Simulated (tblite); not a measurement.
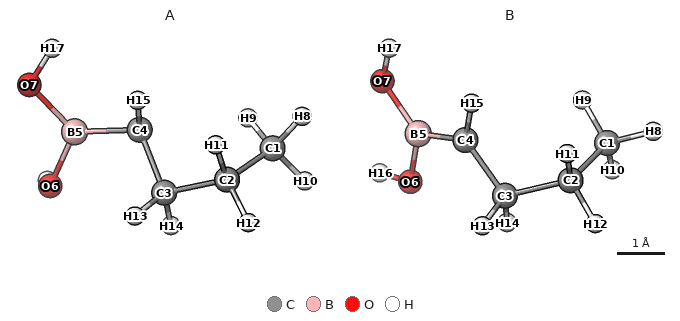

Two geometries of C4H10BO2 (multiplicity 2), drawn at one scale. One is the start of a relaxation, the other its converged end. The picture is a ball-and-stick view, seen at a tilt.

Computed with tblite 0.8.0, GFN2-xTB geometry optimisation, gas phase. 

Q: Which of the two is the end point?

A: Structure B is the relaxed one. H10 moves most after the best rigid fit: 0.86 Å. Largest moves by element: H 0.86 Å, O 0.75 Å, C 0.57 Å, B 0.09 Å. Some distances before and after: B5–O7 1.491 → 1.378 Å, B5–O6 1.450 → 1.363 Å, O7–H17 1.007 → 0.955 Å, C4–B5 1.582 → 1.532 Å. Among the angles between lasting bonds that change: C4–B5–O7 113.1° → 123.4°, C3–C4–B5 114.0° → 123.9°, B5–C4–H15 111.5° → 121.1°. Groups turn about B5–O6 by about 80°, C1–C2 by about 25°. Over 113 geometry steps the energy falls by 38.9 kcal/mol.

The GFN2-xTB geometry optimisation behind this (17 atoms in its input) took 0.64 s of wall time on one thread of Arm Neoverse V1, with a peak memory of 0.18 GiB. The host was shared with other jobs.
